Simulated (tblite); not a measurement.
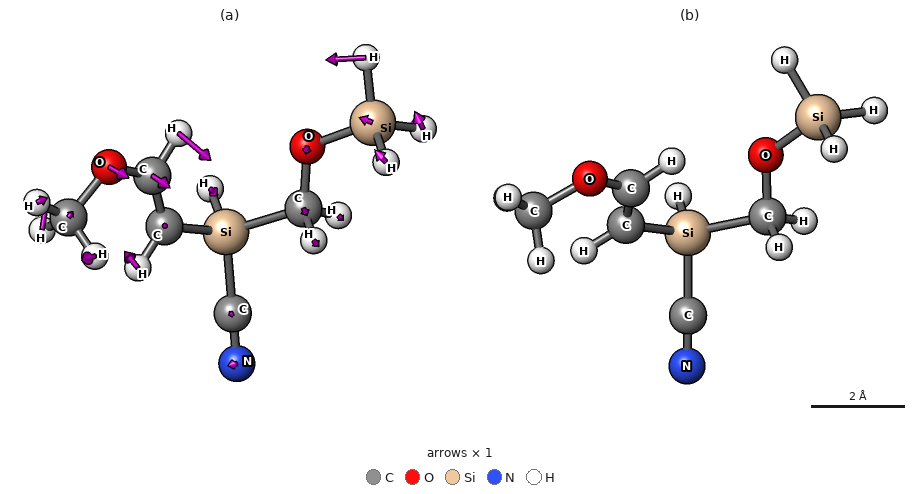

The structure of C5H11NO2Si2 before (left) and after (right) a relaxation, at one scale. The purple arrows give the displacements, at their true length.

Style: ball-and-stick. Shown from a free direction.

Method: tblite, GFN2-xTB geometry optimisation, gas phase. 

**What changed between the two?**

Over 151 geometry steps the energy falls by 7.91 kcal/mol. The atom that moves furthest after the best rigid fit is an H atom (1.09 Å). By element the largest moves are H 1.09 Å, O 0.60 Å, C 0.56 Å, Si 0.34 Å, N 0.25 Å. Some distances before and after: O–Si 1.673 → 1.621 Å, H–Si 1.482 → 1.454 Å, C–O 1.363 → 1.343 Å, C–Si 1.893 → 1.876 Å. Among the angles between lasting bonds that change: O–Si–H 109.4° → 98.6°, C–O–Si 118.9° → 128.6°, Si–C–O 115.6° → 106.0°. Among other motions, groups turn about C–Si by about 30°. The run took 2.9 s on 1 thread of Arm Neoverse N1, on a shared host.
